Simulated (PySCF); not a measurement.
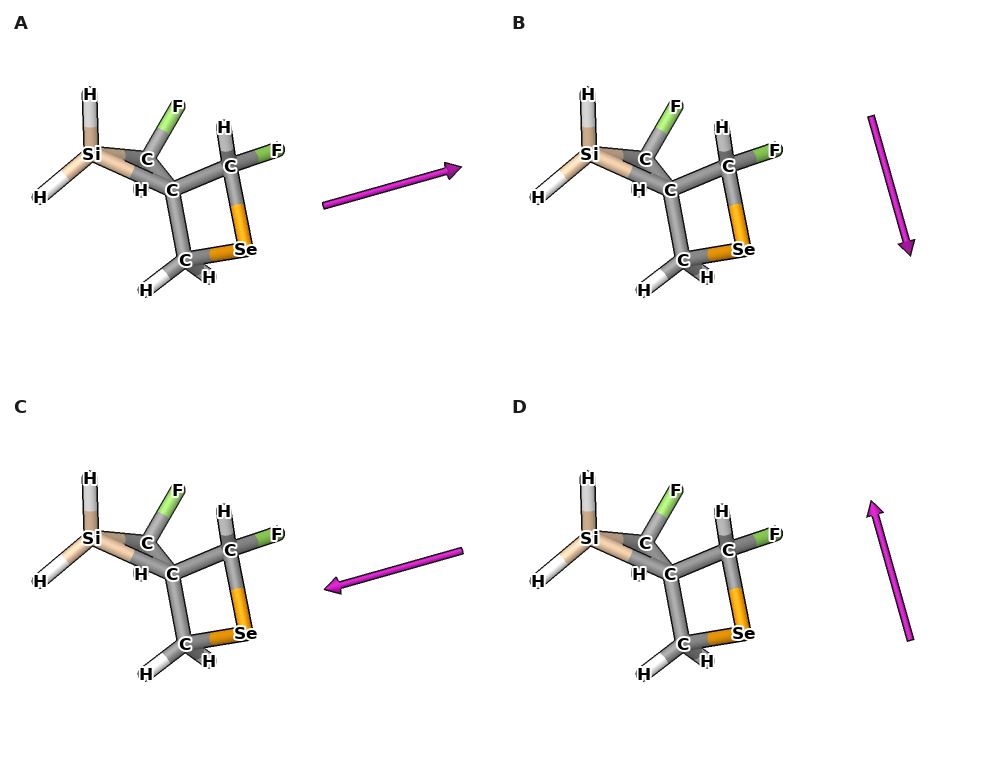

The same molecule four times, each with an arrow. Computed geometry: GFN2-xTB optimisation. No frequency run is at hand to confirm it as a minimum. Properties computed with B3LYP/def2-SVPD, gas phase (PySCF 2.14.0).

Question: Which arrow points along the dipole moment, from the negative to the positive end?

Answer: C. The dipole moment is 3.51 D.

The geometry is semi-empirical. Around Se, Si such bond lengths and angles can be off by a tenth of an ångström or more and by several degrees, and values that hang on the shape move with them.

Cost: the TDDFT B3LYP/def2-SVPD run behind this (14 atoms in its input) took 62 s (wall time) on one thread of Intel Xeon Platinum 8488C, with a peak memory of 0.91 GiB. The host was shared, so the time is rough.
